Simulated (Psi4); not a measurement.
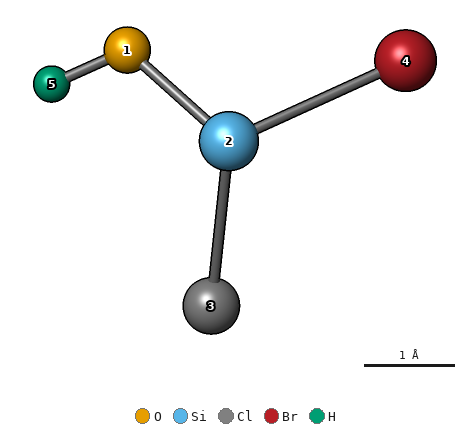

Fig. 1: The input geometry (ball-and-stick view, seen on its broad side; atoms are numbered from 1 in the order of the input). Bond lengths as drawn: Br–Si 2.22 Å, Cl–Si 2.06 Å, H–O 0.96 Å and O–Si 1.63 Å.

Single-point calculation, with input and output: SiHBrClO

SiHBrClO, multiplicity 2, SMILES O[Si](Cl)Br, computed with HF/def2-TZVP, UHF (Psi4 1.11).

The geometry comes from this level: PBE0-D4/def2-TZVP.

## The input (job.inp)
```
memory 1600 mb

molecule {
  0 2
  O      0.582400     0.855200    -0.667700
  Si    -0.211800     0.137700     0.566000
  Cl    -1.682500    -1.093300    -0.190400
  Br     1.283500    -1.027400     1.711800
  H      0.078300     1.054200    -1.461100
  units angstrom
  symmetry c1
}

set {
  basis def2-TZVP
  reference uhf
  scf_type df
  guess modhuckel
}

energy("scf")
print_variables()
```

Hardware: 1 thread of Intel Xeon @ 2.50GHz (Skylake/Cascade Lake), 16 GiB of memory available, shared host.

Command:
```bash
psi4 -i job.inp -o job.out -n 1
```

## Output
```
Psi4 1.11 release

   => Loading Basis Set <=

    Name: DEF2-TZVP
    Role: ORBITAL
    Keyword: BASIS

         ---------------------------------------------------------
                                   SCF
                              UHF Reference
                        1 Threads,   1525 MiB Core
         ---------------------------------------------------------

  ==> Geometry <==

    Molecular point group: c1
    Full point group: C1

    Geometry (in Angstrom), charge = 0, multiplicity = 2:

       Center              X                  Y                   Z               Mass
    ------------   -----------------  -----------------  -----------------  -----------------
         O            0.293318749024     1.489180088805    -1.499320556121    15.994914619570
         SI          -0.500881250976     0.771680088805    -0.265620556121    27.976926534650
         CL          -1.971581250976    -0.459319911195    -1.022020556121    34.968852682000
         BR           0.994418749024    -0.393419911195     0.880179443879    78.918337600000
         H           -0.210781250976     1.688180088805    -2.292720556121     1.007825032230

  Running in c1 symmetry.

  Rotational constants: A =      0.15569  B =      0.04981  C =      0.03929 [cm^-1]
  Rotational constants: A =   4667.49147  B =   1493.14479  C =   1177.89880 [MHz]
  Nuclear repulsion =  390.455039153259690

  Charge       = 0
  Multiplicity = 2
  Electrons    = 75
  Nalpha       = 38
  Nbeta        = 37

  ==> Algorithm <==

  SCF Algorithm Type is DF.
  DIIS enabled.
  MOM disabled.
  Fractional occupation disabled.
  Guess Type is MODHUCKEL.
  Energy threshold   = 1.00e-06
  Density threshold  = 1.00e-06
  Integral threshold = 1.00e-12

  ==> Primary Basis <==

  Basis Set: DEF2-TZVP
    Blend: DEF2-TZVP
    Number of shells: 57
    Number of basis functions: 159
    Number of Cartesian functions: 181
    Spherical Harmonics?: true
    Max angular momentum: 3

   => Loading Basis Set <=

    Name: (DEF2-TZVP AUX)
    Role: JKFIT
    Keyword: DF_BASIS_SCF

  ==> Integral Setup <==

  DFHelper Memory: AOs need 0.119 GiB; user supplied 1.118 GiB.
  SCF_SUBTYPE=INCORE selected. In-core MEM_DF algorithm will be used.
  Using in-core AOs.

  ==> MemDFJK: Density-Fitted J/K Matrices <==

    J tasked:                   Yes
    K tasked:                   Yes
    wK tasked:                   No
    Memory [MiB]:              1144
    Algorithm:                 Core
    Schwarz Cutoff:           1E-12
    Mask sparsity (%):       5.8463
    Fitting Condition:        1E-10

   => Auxiliary Basis Set <=

  Basis Set: (DEF2-TZVP AUX)
    Blend: DEF2-UNIVERSAL-JKFIT
    Number of shells: 167
    Number of basis functions: 617
    Number of Cartesian functions: 794
    Spherical Harmonics?: true
    Max angular momentum: 5

  Minimum eigenvalue in the overlap matrix is 2.9288833810E-03.
  Reciprocal condition number of the overlap matrix is 5.4258933204E-04.
    Using symmetric orthogonalization.

  ==> Pre-Iterations <==

   -------------------------------------------------------
    Irrep   Nso     Nmo     Nalpha   Nbeta   Ndocc  Nsocc
   -------------------------------------------------------
     A        159     159      38      37      37       1
   -------------------------------------------------------
    Total     159     159      38      37      37       1
   -------------------------------------------------------

  ==> Iterations <==

                           Total Energy        Delta E     RMS |[F,P]|

   @DF-UHF iter   1: -3395.63965909701619   -3.39564e+03   1.43512e-02 ADIIS/DIIS
   @DF-UHF iter   2: -3396.38073342644338   -7.41074e-01   2.96398e-03 ADIIS/DIIS
   @DF-UHF iter   3: -3396.45645803608522   -7.57246e-02   9.86215e-04 ADIIS/DIIS
   @DF-UHF iter   4: -3396.46876041376117   -1.23024e-02   2.15551e-04 ADIIS/DIIS
   @DF-UHF iter   5: -3396.46996853062728   -1.20812e-03   9.24360e-05 DIIS
   @DF-UHF iter   6: -3396.47026631976314   -2.97789e-04   3.45525e-05 DIIS
   @DF-UHF iter   7: -3396.47032377065671   -5.74509e-05   1.71422e-05 DIIS
   @DF-UHF iter   8: -3396.47033616685258   -1.23962e-05   7.11236e-06 DIIS
   @DF-UHF iter   9: -3396.47033857433416   -2.40748e-06   3.18962e-06 DIIS
   @DF-UHF iter  10: -3396.47033901187933   -4.37545e-07   1.13616e-06 DIIS
   @DF-UHF iter  11: -3396.47033906689285   -5.50135e-08   4.47084e-07 DIIS
  Energy and wave function converged.

  ==> Post-Iterations <==

   @Spin Contamination Metric:   6.137746668E-03
   @S^2 Expected:                7.500000000E-01
   @S^2 Observed:                7.561377467E-01
   @S   Expected:                5.000000000E-01
   @S   Observed:                5.000000000E-01

    Orbital Energies [Eh]
    ---------------------

    Alpha Occupied:

       1A   -490.026260     2A   -104.845081     3A    -68.886269
       4A    -65.169041     5A    -58.524389     6A    -58.523022
       7A    -58.522930     8A    -20.596055     9A    -10.574747
      10A     -9.843163    11A     -8.043071    12A     -8.040098
      13A     -8.039911    14A     -7.454771    15A     -7.449214
      16A     -7.448859    17A     -6.226635    18A     -4.336343
      19A     -4.329797    20A     -4.329323    21A     -3.195489
      22A     -3.193327    23A     -3.193048    24A     -3.187569
      25A     -3.187566    26A     -1.385869    27A     -1.119752
      28A     -1.029540    29A     -0.777374    30A     -0.661903
      31A     -0.593319    32A     -0.584521    33A     -0.531948
      34A     -0.502909    35A     -0.487730    36A     -0.443812
      37A     -0.434486    38A     -0.357931

    Alpha Virtual:

      39A      0.114653    40A      0.134426    41A      0.143156
      42A      0.179782    43A      0.240812    44A      0.256252
      45A      0.274527    46A      0.298301    47A      0.311151
      48A      0.334786    49A      0.354745    50A      0.372550
      51A      0.392092    52A      0.415228    53A      0.425826
      54A      0.451854    55A      0.491847    56A      0.493689
      57A      0.518693    58A      0.540198    59A      0.574459
      60A      0.587793    61A      0.639084    62A      0.640575
      63A      0.660445    64A      0.678142    65A      0.712563
      66A      0.723899    67A      0.771199    68A      0.786637
      69A      0.817134    70A      0.831725    71A      0.878433
      72A      0.922166    73A      1.094965    74A      1.152139
      75A      1.169721    76A      1.171315    77A      1.201842
      78A      1.212374    79A      1.243144    80A      1.323428
      81A      1.327317    82A      1.340783    83A      1.373161
      84A      1.400264    85A      1.406185    86A      1.486892
      87A      1.509481    88A      1.603155    89A      1.603450
      90A      1.631204    91A      1.660055    92A      1.704261
      93A      1.720128    94A      1.806638    95A      1.811114
      96A      1.822646    97A      1.829190    98A      1.855624
      99A      1.878002   100A      1.899496   101A      1.904027
     102A      1.918713   103A      1.995221   104A      2.070306
     105A      2.106831   106A      2.112948   107A      2.128773
     108A      2.171031   109A      2.196261   110A      2.211757
     111A      2.249002   112A      2.263740   113A      2.313563
     114A      2.398437   115A      2.405795   116A      2.432340
     117A      2.476457   118A      2.488511   119A      2.519131
     120A      2.548956   121A      2.562297   122A      2.593250
     123A      2.647767   124A      2.682874   125A      2.807607
     126A      2.872000   127A      3.056849   128A      3.117580
     129A      3.176069   130A      3.288942   131A      3.762122
     132A      4.176143   133A      4.441444   134A      4.449241
     135A      4.508395   136A      4.531065   137A      4.624096
     138A      5.558603   139A      5.564649   140A      5.599676
     141A      5.639032   142A      5.840833   143A      5.877762
     144A      6.618041   145A      6.662936   146A      6.819145
     147A      6.901577   148A      7.000714   149A      7.047365
     150A      7.097145   151A      7.365468   152A      7.486382
     153A      8.056272   154A     11.165708   155A     11.491549
     156A     11.503618   157A     11.964818   158A     25.641189
     159A     45.005435

    Beta Occupied:

       1A   -490.025604     2A   -104.843610     3A    -68.879486
       4A    -65.168646     5A    -58.523096     6A    -58.522722
       7A    -58.522451     8A    -20.591786     9A    -10.573262
      10A     -9.841842    11A     -8.039499    12A     -8.039151
      13A     -8.037441    14A     -7.451506    15A     -7.448472
      16A     -7.448071    17A     -6.215780    18A     -4.325627
      19A     -4.325167    20A     -4.316792    21A     -3.194278
      22A     -3.192141    23A     -3.192039    24A     -3.187243
      25A     -3.187242    26A     -1.373947    27A     -1.108641
      28A     -1.017496    29A     -0.762861    30A     -0.641561
      31A     -0.573742    32A     -0.558497    33A     -0.512980
      34A     -0.488040    35A     -0.483246    36A     -0.435071
      37A     -0.431858

    Beta Virtual:

      38A      0.030858    39A      0.128041    40A      0.152452
      41A      0.166157    42A      0.192456    43A      0.247699
      44A      0.277129    45A      0.288196    46A      0.313307
      47A      0.316156    48A      0.358639    49A      0.366693
      50A      0.391338    51A      0.396257    52A      0.420780
      53A      0.431772    54A      0.466267    55A      0.501224
      56A      0.506074    57A      0.522551    58A      0.552705
      59A      0.578707    60A      0.607812    61A      0.644083
      62A      0.651612    63A      0.673170    64A      0.686984
      65A      0.717550    66A      0.732040    67A      0.780411
      68A      0.797266    69A      0.832274    70A      0.842353
      71A      0.885318    72A      0.927803    73A      1.099437
      74A      1.157318    75A      1.175986    76A      1.185967
      77A      1.219861    78A      1.235017    79A      1.261251
      80A      1.336600    81A      1.340537    82A      1.353603
      83A      1.387748    84A      1.410984    85A      1.425458
      86A      1.508569    87A      1.531197    88A      1.606007
      89A      1.606228    90A      1.637209    91A      1.667325
      92A      1.712272    93A      1.726682    94A      1.808473
      95A      1.814315    96A      1.828064    97A      1.833165
      98A      1.860264    99A      1.885663   100A      1.903157
     101A      1.906925   102A      1.922595   103A      1.999388
     104A      2.074956   105A      2.110015   106A      2.116040
     107A      2.133812   108A      2.174787   109A      2.201182
     110A      2.216681   111A      2.253301   112A      2.269030
     113A      2.318826   114A      2.400329   115A      2.408312
     116A      2.434742   117A      2.482068   118A      2.492109
     119A      2.521913   120A      2.552480   121A      2.564098
     122A      2.597084   123A      2.650983   124A      2.685149
     125A      2.812762   126A      2.875494   127A      3.059157
     128A      3.125850   129A      3.181178   130A      3.291800
     131A      3.768074   132A      4.178017   133A      4.442329
     134A      4.450392   135A      4.511147   136A      4.532986
     137A      4.626580   138A      5.561475   139A      5.567780
     140A      5.604217   141A      5.643314   142A      5.843072
     143A      5.880192   144A      6.633399   145A      6.667956
     146A      6.823488   147A      6.906652   148A      7.006760
     149A      7.055445   150A      7.101877   151A      7.371319
     152A      7.489078   153A      8.058221   154A     11.175899
     155A     11.493446   156A     11.504414   157A     11.969757
     158A     25.643136   159A     45.007926

    Final Occupation by Irrep:
              A
    DOCC [    37 ]
    SOCC [     1 ]
    NA   [    38 ]
    NB   [    37 ]

  @DF-UHF Final Energy: -3396.47033906689285

   => Energetics <=

    Nuclear Repulsion Energy =            390.4550391532596905
    One-Electron Energy =               -5502.2927068217659325
    Two-Electron Energy =                1715.3673286016139627
    Total Energy =                      -3396.4703390668928478

  UHF NO Occupations:
  HONO-2 :   36  A 1.9995064
  HONO-1 :   37  A 1.9979760
  HONO-0 :   38  A 1.0000000
  LUNO+0 :   39  A 0.0020240
  LUNO+1 :   40  A 0.0004936
  LUNO+2 :   41  A 0.0003378
  LUNO+3 :   42  A 0.0000501

Computation Completed

Properties will be evaluated at   0.000000,   0.000000,   0.000000 [a0]

Properties computed using the SCF density matrix

 Multipole Moments:

 ------------------------------------------------------------------------------------
     Multipole            Electronic (a.u.)      Nuclear  (a.u.)        Total (a.u.)
 ------------------------------------------------------------------------------------

 L = 1.  Multiply by 2.5417464519 to convert [e a0] to [Debye]
 Dipole X            :          6.3904615           -6.7818374           -0.3913759
 Dipole Y            :         -4.8260639            5.3422683            0.5162044
 Dipole Z            :          8.2091729           -8.6436861           -0.4345133
 Magnitude           :                                                    0.7800281

 ------------------------------------------------------------------------------------

	total time  =          4 seconds =       0.07 minutes

  Variable Map:
  ----------------------------------------------------------------------------
  "CURRENT ENERGY"           =>   -3396.470339066893
  "CURRENT REFERENCE ENERGY" =>   -3396.470339066893
  "DD SOLVATION ENERGY"      =>       0.000000000000
  "HF KINETIC ENERGY"        =>    3396.337981867227
  "HF POTENTIAL ENERGY"      =>   -6792.808320934120
  "HF TOTAL ENERGY"          =>   -3396.470339066893
  "HF VIRIAL RATIO"          =>       2.000038970562
  "NUCLEAR REPULSION ENERGY" =>     390.455039153260
  "ONE-ELECTRON ENERGY"      =>   -5502.292706821766
  "PCM POLARIZATION ENERGY"  =>       0.000000000000
  "PE ENERGY"                =>       0.000000000000
  "SCF ITERATION ENERGY"     =>   -3396.470339066893
  "SCF ITERATIONS"           =>      11.000000000000
  "SCF TOTAL ENERGY"         =>   -3396.470339066893
  "TWO-ELECTRON ENERGY"      =>    1715.367328601614

  Array Variable Map:
  ----------------------------------------------------------------------------
  "CURRENT DIPOLE"           =>      -0.391375918563 ... -0.434513253206 1 by 3
  "SCF DIPOLE"               =>      -0.391375918563 ... -0.434513253206 1 by 3
  "SCF TOTAL ENERGIES"       =>   -3395.639659097016 ... -3396.470339066893 1 by 11

    Psi4 run time: 0:00:04.38
```

## Summary

| quantity | value |
| --- | --- |
| outcome | converged |
| total energy | −3396.470339 hartree |
| basis functions | 159 |
| ⟨S²⟩ | 0.756 |
| dipole moment | 1.98 D |
| wall time | 5.7 s |
| peak memory | 0.35 GiB |
